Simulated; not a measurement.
# Ba on Pb(100): change of the work function, part 2 of 6

How does Ba on the top site change the work function of Pb(100) as the layer fills?

Plane-wave DFT, PBE, built-in PAW (the session's first sound run).

So far, work function, upper face (eV): step 2 (the clean slab) 3.74.

### Step 3. The covered slab, k-mesh 3×3×1, coverage 0.111 ML

System of this step: Ba/Pb(100). The cell holds 37 atoms: 36 Pb and 1 Ba. Its edges and angles: a = 10.501 Å, b = 10.501 Å, c = 29.337 Å, α = 90.0°, β = 90.0°, γ = 90.0°. Vacuum lies along c.

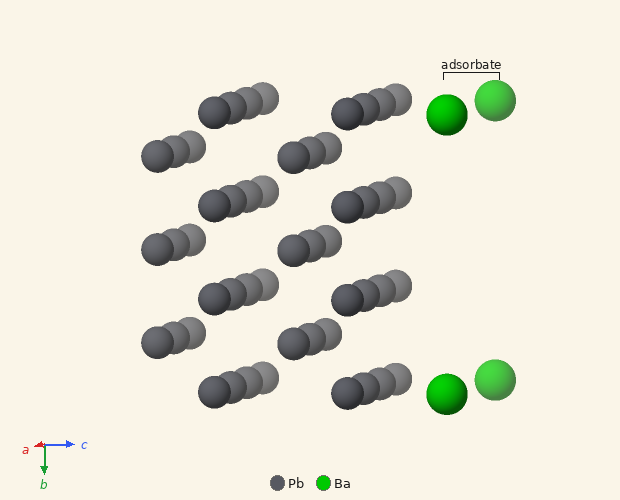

The cell of this step (lead dark grey, barium green). Some periodic images of atoms are drawn too.

The clean slab as it ended is repeated in the plane and the adsorbate is set on one face; the cell's size fixes the coverage, and the k-mesh shrinks with it to keep the sampling density about even. Adsorbate and upper layers relax, since the dipole depends on the height.

input.yaml

```yaml
crystal:
  lattice:
    - [10.5005357007, 0.0, 0.0]
    - [0.0, 10.5005357007, 0.0]
    - [0.0, 0.0, 29.3367246939]
  atoms:
    - { symbol: Pb, position: [0.1666666667, 0.1666666667, 0.3067827133] }
    - { symbol: Pb, position: [0.0, 0.0, 0.3911479594] }
    - { symbol: Pb, position: [0.1666666667, 0.1666666667, 0.4835395672] }
    - { symbol: Pb, position: [0.0, 0.0, 0.564010634] }
    - { symbol: Pb, position: [0.1666666667, 0.5, 0.3067827133] }
    - { symbol: Pb, position: [0.0, 0.3333333333, 0.3911479594] }
    - { symbol: Pb, position: [0.1666666667, 0.5, 0.4835395672] }
    - { symbol: Pb, position: [0.0, 0.3333333333, 0.564010634] }
    - { symbol: Pb, position: [0.1666666667, 0.8333333333, 0.3067827133] }
    - { symbol: Pb, position: [0.0, 0.6666666667, 0.3911479594] }
    - { symbol: Pb, position: [0.1666666667, 0.8333333333, 0.4835395672] }
    - { symbol: Pb, position: [0.0, 0.6666666667, 0.564010634] }
    - { symbol: Pb, position: [0.5, 0.1666666667, 0.3067827133] }
    - { symbol: Pb, position: [0.3333333333, 0.0, 0.3911479594] }
    - { symbol: Pb, position: [0.5, 0.1666666667, 0.4835395672] }
    - { symbol: Pb, position: [0.3333333333, 0.0, 0.564010634] }
    - { symbol: Pb, position: [0.5, 0.5, 0.3067827133] }
    - { symbol: Pb, position: [0.3333333333, 0.3333333333, 0.3911479594] }
    - { symbol: Pb, position: [0.5, 0.5, 0.4835395672] }
    - { symbol: Pb, position: [0.3333333333, 0.3333333333, 0.564010634] }
    - { symbol: Pb, position: [0.5, 0.8333333333, 0.3067827133] }
    - { symbol: Pb, position: [0.3333333333, 0.6666666667, 0.3911479594] }
    - { symbol: Pb, position: [0.5, 0.8333333333, 0.4835395672] }
    - { symbol: Pb, position: [0.3333333333, 0.6666666667, 0.564010634] }
    - { symbol: Pb, position: [0.8333333333, 0.1666666667, 0.3067827133] }
    - { symbol: Pb, position: [0.6666666667, 0.0, 0.3911479594] }
    - { symbol: Pb, position: [0.8333333333, 0.1666666667, 0.4835395672] }
    - { symbol: Pb, position: [0.6666666667, 0.0, 0.564010634] }
    - { symbol: Pb, position: [0.8333333333, 0.5, 0.3067827133] }
    - { symbol: Pb, position: [0.6666666667, 0.3333333333, 0.3911479594] }
    - { symbol: Pb, position: [0.8333333333, 0.5, 0.4835395672] }
    - { symbol: Pb, position: [0.6666666667, 0.3333333333, 0.564010634] }
    - { symbol: Pb, position: [0.8333333333, 0.8333333333, 0.3067827133] }
    - { symbol: Pb, position: [0.6666666667, 0.6666666667, 0.3911479594] }
    - { symbol: Pb, position: [0.8333333333, 0.8333333333, 0.4835395672] }
    - { symbol: Pb, position: [0.6666666667, 0.6666666667, 0.564010634] }
    - { symbol: Ba, position: [0.0, 0.0, 0.6932172867] }
kpoints:
  mp_grid: { grid: [3, 3, 1] }
hamiltonian:
  xc: pbe
scf:
  occupations: { method: fermi_dirac, width: 0.1 }
  convergence: { dr2_threshold: 1.0e-08 }
efield:
  axis: 3
  dipole_correction: true
  ramp_position: 0.97
  ramp_width: 0.06
relax:
  f_tol: 0.02
  max_steps: 60
  constraints:
    - { sites: [0, 1, 4, 5, 8, 9, 12, 13, 16, 17, 20, 21, 24, 25, 28, 29, 32, 33] }
output:
  bader: true
  write_potential: true
  write_density: true
  volumetric_format: npy
```

The run is started by

```sh
$ dft run input.yaml --threads 4 --pin off --max-ram 12288MiB --backend cpu --events-out ev --progress --plain --runs-dir out
```

Numbers of over 12 decimals in the logs are rounded to 6 here.

Log:

```text
[...]
Crystal: 37 atoms, lattice volume = 3234.704 Å³
Basis set: ecut = 420 eV, 63223 PW (Γ), exchange–correlation on 144×144×400 points (8 copies of the dense FFT grid, shifted against one another)
Bands: 309, of which v1, the nominal top of the filled ones, is band 257 counted from 1 (256 counted from 0)
Symmetry: 8 space group operations
[...]
k-points: 3 of 9
[...]
SCF iter   1: F=—  HF=-434576.292655 eV  |F-HF|=—  |Δ(HF+E_count)|=         —  Δρ=2.18e-3  dr2=6.54e0  ethr=1.77e-3  p=1.021 e·Å  D=5.71e-2 V/Å  ΔV_dip=-1.68 eV  dr2_dipole=3.93e0  V_vac-E_F(+/−)=1.92/3.60 eV  ⟨swp⟩=10.7  Hψ=4880  notcnv=0
[...]
SCF iter  11: F=-434575.878427 eV  HF=-434575.878427 eV  |F-HF|=1.69e-9  |Δ(HF+E_count)|=   2.00e-8  Δρ=1.73e-7  dr2=2.85e-9  ethr=1.95e-12  p=0.624 e·Å  D=3.49e-2 V/Å  ΔV_dip=-1.02 eV  dr2_dipole=1.12e-13  V_vac-E_F(+/−)=2.68/3.70 eV  ⟨swp⟩=11.0  Hψ=6222  notcnv=0
SCF 1 converged in 11 iterations: F = -434575.878427 eV  dr2 = 2.85e-9
[...]
relax step   1: F+E_penalty+E_count = -434575.87842709 eV  Δ(F+E_penalty+E_count) = +0.000e0 eV  max|allowed force component| = 6.090e-1 eV/Å  Δτ_max = 0.0000 Å  (11 SCF iters, accepted)
[...]
SCF iter  10: F=-434575.972703 eV  HF=-434575.972703 eV  |F-HF|=2.33e-10  |Δ(HF+E_count)|=  9.31e-10  Δρ=1.27e-7  dr2=2.12e-9  ethr=1.95e-12  p=0.655 e·Å  D=3.66e-2 V/Å  ΔV_dip=-1.07 eV  dr2_dipole=2.05e-10  V_vac-E_F(+/−)=2.62/3.70 eV  ⟨swp⟩=10.0  Hψ=6197  notcnv=0
SCF 2 converged in 10 iterations: F = -434575.972703 eV  dr2 = 2.12e-9
relax step   2: F+E_penalty+E_count = -434575.97270253 eV  Δ(F+E_penalty+E_count) = -9.428e-2 eV  max|allowed force component| = 6.527e-1 eV/Å  Δτ_max = 0.1937 Å  (10 SCF iters, accepted)
SCF iter   1: F=—  HF=-434576.116411 eV  |F-HF|=—  |Δ(HF+E_count)|=         —  Δρ=6.55e-4  dr2=6.07e-2  ethr=7.56e-5  p=0.655 e·Å  D=3.66e-2 V/Å  ΔV_dip=-1.07 eV  dr2_dipole=1.84e-3  V_vac-E_F(+/−)=2.62/3.70 eV  ⟨swp⟩=9.7  Hψ=3280  notcnv=0
[...]
SCF iter  10: F=-434576.105585 eV  HF=-434576.105585 eV  |F-HF|=5.06e-9  |Δ(HF+E_count)|=   1.22e-9  Δρ=2.15e-7  dr2=4.21e-9  ethr=1.95e-12  p=0.721 e·Å  D=4.03e-2 V/Å  ΔV_dip=-1.18 eV  dr2_dipole=2.02e-11  V_vac-E_F(+/−)=2.51/3.69 eV  ⟨swp⟩=8.0  Hψ=6408  notcnv=0
SCF 3 converged in 10 iterations: F = -434576.105585 eV  dr2 = 4.21e-9
relax step   3: F+E_penalty+E_count = -434576.10558501 eV  Δ(F+E_penalty+E_count) = -1.329e-1 eV  max|allowed force component| = 5.449e-1 eV/Å  Δτ_max = 0.1948 Å  (10 SCF iters, accepted)
[...]
relax step   4: F+E_penalty+E_count = -434576.19388567 eV  Δ(F+E_penalty+E_count) = -8.830e-2 eV  max|allowed force component| = 2.732e-1 eV/Å  Δτ_max = 0.1949 Å  (10 SCF iters, accepted)
[...]
relax step   5: F+E_penalty+E_count = -434576.27229287 eV  Δ(F+E_penalty+E_count) = -7.841e-2 eV  max|allowed force component| = 2.105e-1 eV/Å  Δτ_max = 0.2000 Å  (10 SCF iters, accepted)
[...]
relax step   6: F+E_penalty+E_count = -434576.32486782 eV  Δ(F+E_penalty+E_count) = -5.257e-2 eV  max|allowed force component| = 9.820e-2 eV/Å  Δτ_max = 0.1959 Å  (9 SCF iters, accepted)
[...]
relax step   7: F+E_penalty+E_count = -434576.35895641 eV  Δ(F+E_penalty+E_count) = -3.409e-2 eV  max|allowed force component| = 1.338e-1 eV/Å  Δτ_max = 0.2000 Å  (9 SCF iters, accepted)
[...]
relax step   8: F+E_penalty+E_count = -434576.36210001 eV  Δ(F+E_penalty+E_count) = -3.144e-3 eV  max|allowed force component| = 8.928e-2 eV/Å  Δτ_max = 0.0509 Å  (8 SCF iters, accepted)
[...]
relax step   9: F+E_penalty+E_count = -434576.36434495 eV  Δ(F+E_penalty+E_count) = -2.245e-3 eV  max|allowed force component| = 2.346e-2 eV/Å  Δτ_max = 0.0407 Å  (8 SCF iters, accepted)
SCF iter   1: F=—  HF=-434576.364657 eV  |F-HF|=—  |Δ(HF+E_count)|=         —  Δρ=4.22e-5  dr2=1.07e-4  ethr=8.54e-7  p=0.844 e·Å  D=4.72e-2 V/Å  ΔV_dip=-1.39 eV  dr2_dipole=4.07e-8  V_vac-E_F(+/−)=2.29/3.68 eV  ⟨swp⟩=3.0  Hψ=2052  notcnv=0  defer=3
[...]
SCF iter   7: F=-434576.364430 eV  HF=-434576.364430 eV  |F-HF|=1.16e-10  |Δ(HF+E_count)|=   3.32e-9  Δρ=1.23e-7  dr2=1.20e-9  ethr=1.95e-12  p=0.845 e·Å  D=4.73e-2 V/Å  ΔV_dip=-1.39 eV  dr2_dipole=2.31e-11  V_vac-E_F(+/−)=2.29/3.68 eV  ⟨swp⟩=9.0  Hψ=5875  notcnv=0
SCF 10 converged in 7 iterations: F = -434576.364430 eV  dr2 = 1.20e-9
relax step  10: F+E_penalty+E_count = -434576.36442955 eV  Δ(F+E_penalty+E_count) = -8.459e-5 eV  max|allowed force component| = 1.504e-2 eV/Å  Δτ_max = 0.0070 Å  (7 SCF iters, accepted)
NSCF: frozen V_eff on 3 k-points
[...]
SCF converged after 7 iterations
Free energy (F): -434576.364430 eV
[...]
Internal energy: -434575.627966 eV  (E = F + TS)
E sigma→0 (E₀):  -434575.996198 eV
Entropy (-TS):   -0.736463 eV (-19.904 meV/atom)
Fermi energy:    1.969633 eV
Dipole field:    D = 0.047263 V/Å  (p = 0.844870 e·Å, saw-weighted, corrected)
Work function:   Φ+ = 2.2907 eV   Φ− = 3.6772 eV
[...]
--- Forces (eV/Å), atoms counted from 1 ---
  atom   1  Pb    -0.01287322    -0.01287322     0.21316382
  atom   2  Pb    -0.00000000     0.00000000    -0.16813862
  atom   3  Pb     0.00254165     0.00254165    -0.00147094
  atom   4  Pb     0.00000000     0.00000000     0.01504065
  atom   5  Pb     0.02430700     0.00000000     0.20310519
  atom   6  Pb     0.00000000     0.01725554    -0.19878257
  atom   7  Pb    -0.00073554     0.00000000    -0.00173254
  atom   8  Pb     0.00000000    -0.00015691     0.00059227
  atom   9  Pb    -0.01287322     0.01287322     0.21316382
  atom  10  Pb     0.00000000    -0.01725554    -0.19878257
  atom  11  Pb     0.00254165    -0.00254165    -0.00147094
  atom  12  Pb     0.00000000     0.00015691     0.00059227
  atom  13  Pb     0.00000000     0.02430700     0.20310519
  atom  14  Pb     0.01725554     0.00000000    -0.19878257
  atom  15  Pb     0.00000000    -0.00073554    -0.00173254
  atom  16  Pb    -0.00015691     0.00000000     0.00059227
  atom  17  Pb     0.00000000     0.00000000     0.18178905
  atom  18  Pb     0.06220811     0.06220811    -0.22081775
  atom  19  Pb    -0.00000000     0.00000000     0.00094062
  atom  20  Pb     0.00022784     0.00022784     0.00108377
  atom  21  Pb     0.00000000    -0.02430700     0.20310519
  atom  22  Pb     0.06220811    -0.06220811    -0.22081775
  atom  23  Pb     0.00000000     0.00073554    -0.00173254
  atom  24  Pb     0.00022784    -0.00022784     0.00108377
  atom  25  Pb     0.01287322    -0.01287322     0.21316382
  atom  26  Pb    -0.01725554     0.00000000    -0.19878257
  atom  27  Pb    -0.00254165     0.00254165    -0.00147094
  atom  28  Pb     0.00015691     0.00000000     0.00059227
  atom  29  Pb    -0.02430700     0.00000000     0.20310519
  atom  30  Pb    -0.06220811     0.06220811    -0.22081775
  atom  31  Pb     0.00073554     0.00000000    -0.00173254
  atom  32  Pb    -0.00022784     0.00022784     0.00108377
  atom  33  Pb     0.01287322     0.01287322     0.21316382
  atom  34  Pb    -0.06220811    -0.06220811    -0.22081775
  atom  35  Pb    -0.00254165    -0.00254165    -0.00147094
  atom  36  Pb    -0.00022784    -0.00022784     0.00108377
  atom  37  Ba     0.00000000     0.00000000    -0.01020042
  max |Σ_I F_I| component: 3.72e-6 eV/Å
--- Band table (eV) ---
  k-point 0: bands = [... 253 lower, 1.0328, 1.4245, 1.4455, 1.4870, 1.4870, 1.4965, 1.5707, 1.5707, ... 48 higher]
  k-point 1: bands = [... 253 lower, 1.5403, 1.5987, 1.9056, 1.9694, 2.0042, 2.0097, 2.0449, 2.1664, ... 48 higher]
  k-point 2: bands = [... 253 lower, 1.7642, 1.9865, 2.0098, 2.1240, 2.1817, 2.2561, 2.3123, 2.4394, ... 48 higher]
--- Relaxed structure (10 steps of the walk, 10 accepted, 0 SCFs on fresh bases) ---
  F+E_penalty+E_count = -434576.36442955 eV   max|allowed force component| = 1.504e-2 eV/Å
  atoms:
    - { symbol: Pb, position: [0.166667, 0.166667, 0.306783] }
    - { symbol: Pb, position: [0.0, 0.0, 0.391148] }
    - { symbol: Pb, position: [0.177330, 0.177330, 0.481103] }
    - { symbol: Pb, position: [0, 0.0, 0.542232] }
    - { symbol: Pb, position: [0.166667, 0.500000, 0.306783] }
    - { symbol: Pb, position: [0.0, 0.333333, 0.391148] }
    - { symbol: Pb, position: [0.165812, 0.500000, 0.488000] }
    - { symbol: Pb, position: [0, 0.325583, 0.567283] }
    - { symbol: Pb, position: [0.166667, 0.833333, 0.306783] }
    - { symbol: Pb, position: [0.0, 0.666667, 0.391148] }
    - { symbol: Pb, position: [0.177330, 0.822670, 0.481103] }
    - { symbol: Pb, position: [0, 0.674417, 0.567283] }
    - { symbol: Pb, position: [0.500000, 0.166667, 0.306783] }
    - { symbol: Pb, position: [0.333333, 0.0, 0.391148] }
    - { symbol: Pb, position: [0.500000, 0.165812, 0.488000] }
    - { symbol: Pb, position: [0.325583, 0, 0.567283] }
    - { symbol: Pb, position: [0.500000, 0.500000, 0.306783] }
    - { symbol: Pb, position: [0.333333, 0.333333, 0.391148] }
    - { symbol: Pb, position: [0.500000, 0.500000, 0.485798] }
    - { symbol: Pb, position: [0.333596, 0.333596, 0.567598] }
    - { symbol: Pb, position: [0.500000, 0.833333, 0.306783] }
    - { symbol: Pb, position: [0.333333, 0.666667, 0.391148] }
    - { symbol: Pb, position: [0.500000, 0.834188, 0.488000] }
    - { symbol: Pb, position: [0.333596, 0.666404, 0.567598] }
    - { symbol: Pb, position: [0.833333, 0.166667, 0.306783] }
    - { symbol: Pb, position: [0.666667, 0.0, 0.391148] }
    - { symbol: Pb, position: [0.822670, 0.177330, 0.481103] }
    - { symbol: Pb, position: [0.674417, 0, 0.567283] }
    - { symbol: Pb, position: [0.833333, 0.500000, 0.306783] }
    - { symbol: Pb, position: [0.666667, 0.333333, 0.391148] }
    - { symbol: Pb, position: [0.834188, 0.500000, 0.488000] }
    - { symbol: Pb, position: [0.666404, 0.333596, 0.567598] }
    - { symbol: Pb, position: [0.833333, 0.833333, 0.306783] }
    - { symbol: Pb, position: [0.666667, 0.666667, 0.391148] }
    - { symbol: Pb, position: [0.822670, 0.822670, 0.481103] }
    - { symbol: Pb, position: [0.666404, 0.666404, 0.567598] }
    - { symbol: Ba, position: [0, 0.0, 0.650504] }
--- Bader charges: 37 sites ---
  site symbol  charge [e]  shift [e]
     0     Pb     -0.0070     0.0000
     1     Pb      0.0022     0.0000
     2     Pb      0.0389     0.0000
     3     Pb     -0.3651     0.0000
     4     Pb      0.0030     0.0000
     5     Pb      0.0008     0.0000
     6     Pb      0.0140     0.0000
     7     Pb     -0.1679     0.0000
     8     Pb     -0.0070     0.0000
     9     Pb      0.0008     0.0000
    10     Pb      0.0389     0.0000
    11     Pb     -0.1679     0.0000
    12     Pb      0.0030     0.0000
    13     Pb      0.0008     0.0000
    14     Pb      0.0140     0.0000
    15     Pb     -0.1679     0.0000
    16     Pb     -0.0053     0.0000
    17     Pb     -0.0034     0.0000
    18     Pb      0.0159     0.0000
    19     Pb     -0.0508     0.0000
    20     Pb      0.0030     0.0000
    21     Pb     -0.0034     0.0000
    22     Pb      0.0140     0.0000
    23     Pb     -0.0508     0.0000
    24     Pb     -0.0070     0.0000
    25     Pb      0.0008     0.0000
    26     Pb      0.0389     0.0000
    27     Pb     -0.1679     0.0000
    28     Pb      0.0030     0.0000
    29     Pb     -0.0034     0.0000
    30     Pb      0.0140     0.0000
    31     Pb     -0.0508     0.0000
    32     Pb     -0.0070     0.0000
    33     Pb     -0.0034     0.0000
    34     Pb      0.0389     0.0000
    35     Pb     -0.0508     0.0000
    36     Ba      1.0420     0.0000
  estimated error of the sums over rays = 3.9e-4 e
```

Run time: 25 min. Hardware: 4 threads of Arm Neoverse V1, shared host; peak memory 9 GiB.

Relaxation path:

```csv
step,energy less that of the first step (eV),largest force component (eV/Å)
1,0.0000,0.6090
2,-0.0943,0.6527
3,-0.2272,0.5449
4,-0.3155,0.2732
5,-0.3939,0.2105
6,-0.4464,0.0982
7,-0.4805,0.1338
8,-0.4837,0.0893
9,-0.4859,0.0235
10,-0.4860,0.0150
```

The run keeps the 8 symmetry operations that it works with, so distortions that break them were not tested.

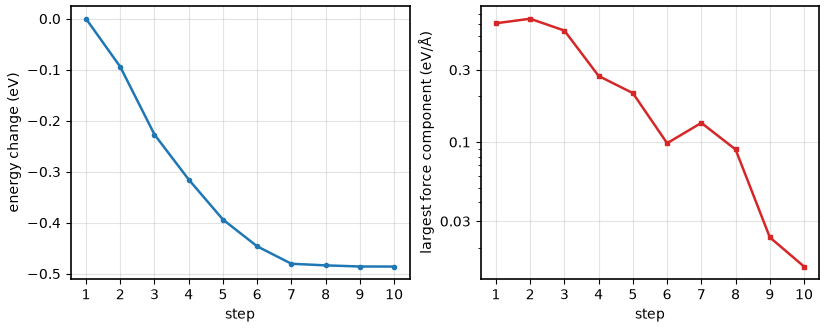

Energy and largest force along the relaxation.

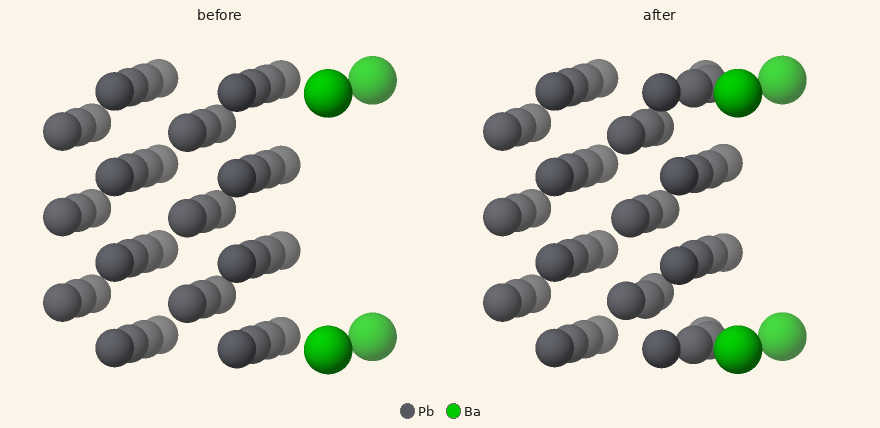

Before and after, at one scale.

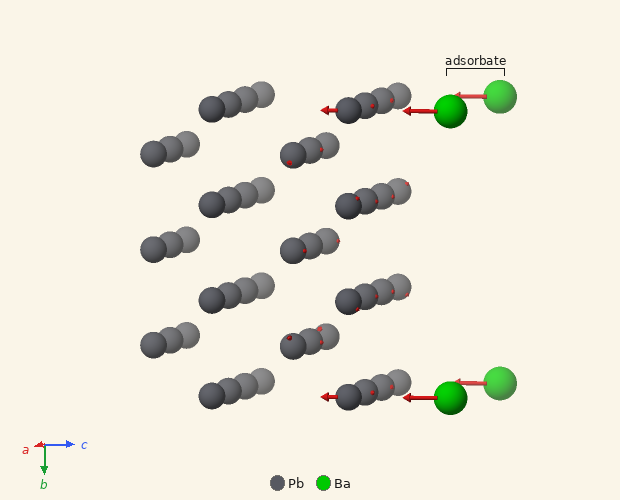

Displacements in the relaxation, scaled; the longest in the cell stands for 1.25 Å. Some periodic images of atoms are drawn too.

The atoms that moved most (Å):

```csv
atom,dx,dy,dz,length
Ba37,0.000,0.000,-1.253,1.253
Pb4,0.000,0.000,-0.639,0.639
Pb35,-0.112,-0.112,-0.071,0.174
Pb11,0.112,-0.112,-0.071,0.174
Pb27,-0.112,0.112,-0.071,0.174
Pb3,0.112,0.112,-0.071,0.174
Pb15,0.000,-0.009,0.131,0.131
Pb31,0.009,0.000,0.131,0.131
```

The relaxed structure:

```xyz
37
Lattice="10.5005 0.0000 0.0000 0.0000 10.5005 0.0000 0.0000 0.0000 29.3367" Properties=species:S:1:pos:R:3
Pb    1.7501    1.7501    9.0000
Pb    0.0000    0.0000   11.4750
Pb    1.8621    1.8621   14.1140
Pb    0.0000    0.0000   15.9073
Pb    1.7501    5.2503    9.0000
Pb    0.0000    3.5002   11.4750
Pb    1.7411    5.2503   14.3163
Pb    0.0000    3.4188   16.6422
Pb    1.7501    8.7504    9.0000
Pb    0.0000    7.0004   11.4750
Pb    1.8621    8.6385   14.1140
Pb    0.0000    7.0817   16.6422
Pb    5.2503    1.7501    9.0000
Pb    3.5002    0.0000   11.4750
Pb    5.2503    1.7411   14.3163
Pb    3.4188    0.0000   16.6422
Pb    5.2503    5.2503    9.0000
Pb    3.5002    3.5002   11.4750
Pb    5.2503    5.2503   14.2517
Pb    3.5029    3.5029   16.6515
Pb    5.2503    8.7504    9.0000
Pb    3.5002    7.0004   11.4750
Pb    5.2503    8.7594   14.3163
Pb    3.5029    6.9976   16.6515
Pb    8.7504    1.7501    9.0000
Pb    7.0004    0.0000   11.4750
Pb    8.6385    1.8621   14.1140
Pb    7.0817    0.0000   16.6422
Pb    8.7504    5.2503    9.0000
Pb    7.0004    3.5002   11.4750
Pb    8.7594    5.2503   14.3163
Pb    6.9976    3.5029   16.6515
Pb    8.7504    8.7504    9.0000
Pb    7.0004    7.0004   11.4750
Pb    8.6385    8.6385   14.1140
Pb    6.9976    6.9976   16.6515
Ba    0.0000    0.0000   19.0836
```

Numbers from this step:

| Quantity | Value |
| --- | --- |
| energy at zero smearing | -434575.9962 eV |
| work function, upper face | 2.291 eV |
| work function, lower face | 3.677 eV |
| dipole along the normal | 0.8449 e·Å |
| step between the vacuum levels | -1.387 eV |

Running mean over 2.475 Å of the planar mean; the ramp of the sawtooth is left out. The electron's electrostatic potential energy less the Fermi level by z:

```csv
z (Å),electron's electrostatic potential energy less the Fermi level (eV)
4,3.68
5,3.67
6,3.57
7,2.51
8,-2.34
9,-5.36
10,-5.57
11,-5.55
12,-5.01
13,-4.25
14,-5.51
15,-6.23
16,-5.90
17,-4.79
18,-1.12
19,1.35
20,1.64
21,2.10
22,2.26
23,2.28
24,2.29
25,2.29
26,2.29
```

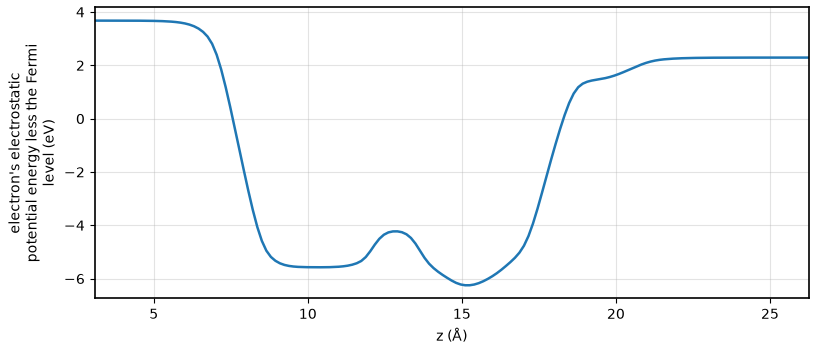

Electron's electrostatic potential energy less the Fermi level against z.

The relaxation took 10 steps and lowered the energy by 0.49 eV; the largest force on the free atoms ends at 0.015 eV/Å.

The covered face has 2.29 eV, -1.45 eV against the clean one; the bare back face has moved by -0.05 eV, a measure of how thin the slab is.

[end of part 2 of 6]

[Logs are printed without paths, hosts, clocks, repeated set-up lines and the standing remarks that a program may print on its own settings, such as how far it seeks lower states.]

[Hosts, paths, dates, database ids (printed as entryN), source tags and the programs' standing remarks are cut or masked in the printed files.]

[Maps of the electrostatic potential energy from the program leave out the sawtooth potential of an applied field or a dipole correction, so their vacuum need not be flat; planar profiles and work functions include it.]
